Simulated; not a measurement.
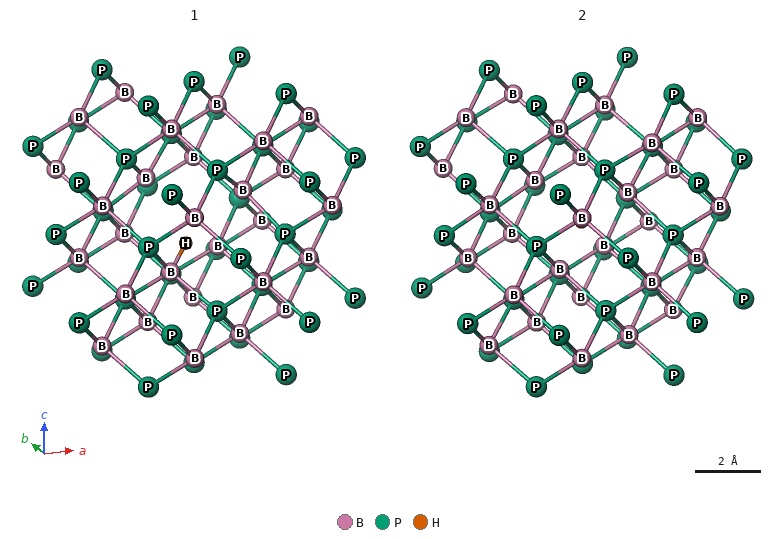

Two geometries of a defect cell of composition B32P31H (cell charge −1), drawn at one scale. One is the start of a relaxation, the other its converged end. A ball-and-stick model of the atoms within 5.8 Å of the atom that moves most (axes of the cell of the calculation (origin shifted)), seen slightly off an axis.

Level of theory: DFT, PBEsol, PAW, plane waves. (plane-wave cutoff 420 eV; k-point mesh 1 × 1 × 1; mesh shifted by (0.25, 0.25, 0.25); collinear spin; atoms relaxed in a fixed cell; force threshold 0.03 eV/Å; at most 80 steps)

**Which of the two is the end point?**

Structure 1 is the relaxed one. Over 8 geometry steps the energy falls by 2.499 eV per cell of the calculation. Largest force component: 1.7 eV/Å at the start, 0.019 eV/Å at the end. The largest move is that of the H atom, 0.82 Å along [−1 −1 −1]. Largest moves by element: H 0.82 Å, B 0.19 Å, P 0.08 Å. The cell stays as it was. Near-neighbour distances that change, for instance: B–H 1.912 → 1.207 Å, B–P 1.873 → 1.963 Å, B–P 1.977 → 1.893 Å, B–P 2.041 → 1.961 Å. New bonds form, among them: B–H (1.91 → 1.21 Å). Bond angles that change, for instance: P–B–P 106.9° → 114.4°, B–P–B 110.5° → 105.5°, B–P–B 111.2° → 106.3°. The program noted that the starting moments weren't kept.

Limits of the set-up: the cell is charged, on a uniform background, and energies carry no finite-size correction.

Time and hardware: the PBEsol relaxation behind this (64 atoms in its input) needed 85 s of wall time on 7 threads of Arm Neoverse V2. The command was `dft run in.yaml --threads 7 --pin off --max-ram 13300MiB --runs-dir r --events-out ev --progress --plain`. The host was shared with other jobs. The program was a development build.
